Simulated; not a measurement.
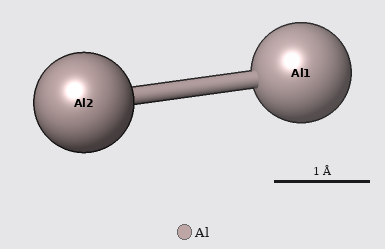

Figure 1. The structure (ball-and-stick view, seen at a tilt; atoms are numbered from 1 in the order of the input). Sticks mark near contacts. Bond lengths as drawn: Al–Al 2.48 Å.

Single-point calculation, with input and output: Al₂

The run: single-point calculation of Al₂, multiplicity 3. Method and program: UKS B2PLYP/def2-TZVPP.

The geometry comes from this level: PBE0-D4/def2-TZVPP.

**The input**
```yaml
crystal:
  periodic: [false, false, false]
  atoms:
    - { symbol: Al, position_ang: [0.0, 0.0, 0.01327523] }
    - { symbol: Al, position_ang: [0.0, 0.0, 2.49152477] }
magnetization:
  spin_polarized: true
  initial_magnetization: 2
basis:
  gaussian: { orbitals: def2-TZVPP }
hamiltonian:
  xc: { name: B2PLYP }
```

Machine: 2 threads of Intel Xeon @ 2.50GHz (Skylake/Cascade Lake), 189 GiB of memory available, shared host.

Launched with:
```bash
dft run input.yaml --threads 2 --pin off --max-ram 5120MiB --backend cpu --events-out ev --progress --plain --runs-dir out
```

**What the program printed**
```
Engine: dft, x86_64-unknown-linux-gnu
Functional definition: B2PLYP
  parameter a = 0.53
  parameter c = 0.27
  exchange = (1 - a)*b88_x + a*exact_x
  correlation = (1 - c)*lyp_c + c*(mp2_os + mp2_ss)
520 factors; integrals over basis functions are off by at most 8.7e-4 eV
mean field evaluation 1: about -13183.8083 eV, gradient 4.0e0 eV
mean field evaluation 2: about -13183.8736 eV, gradient 3.9e0 eV
mean field evaluation 4: about -13184.0161 eV, gradient 4.0e-1 eV
mean field evaluation 8: about -13184.0215 eV, gradient 6.0e-2 eV
mean field evaluation 16: about -13184.0217 eV, gradient 2.1e-4 eV
mean field evaluation 32: about -13184.0874 eV, gradient 2.3e-2 eV
mean field evaluation 64: about -13184.0860 eV, gradient 5.5e-2 eV
mean field -13184.08749783 eV, -484.5062790498 hartree, gradient 1.1e-7 eV, S^2 2.022411; 6 other end points of the search recorded, 0 dependent functions left out
10 core orbitals not correlated: weight in the atoms' cores, before any rotation towards them, 1.000 or more for the frozen orbitals, at most 0.000 for the correlated occupied ones
reference -13184.08760289 eV, -484.5062829106 hartree; 4, 2 occupied and 70, 72 virtual orbitals, 520 factors
second order -3.42734735 eV of doubles, -0.00000000 eV of singles
Total energy: -13185.01298667 eV, -484.5402901374 hartree
```

**Key numbers**

- outcome: converged
- total energy: −13185.0130 eV
- mean-field energy: −13184.0876 eV
- ⟨S²⟩: 2.022
- SCF solution under orbital rotations: stable
- wall time: 11 s (CPU time 20 s)
- peak memory: 0.15 GiB
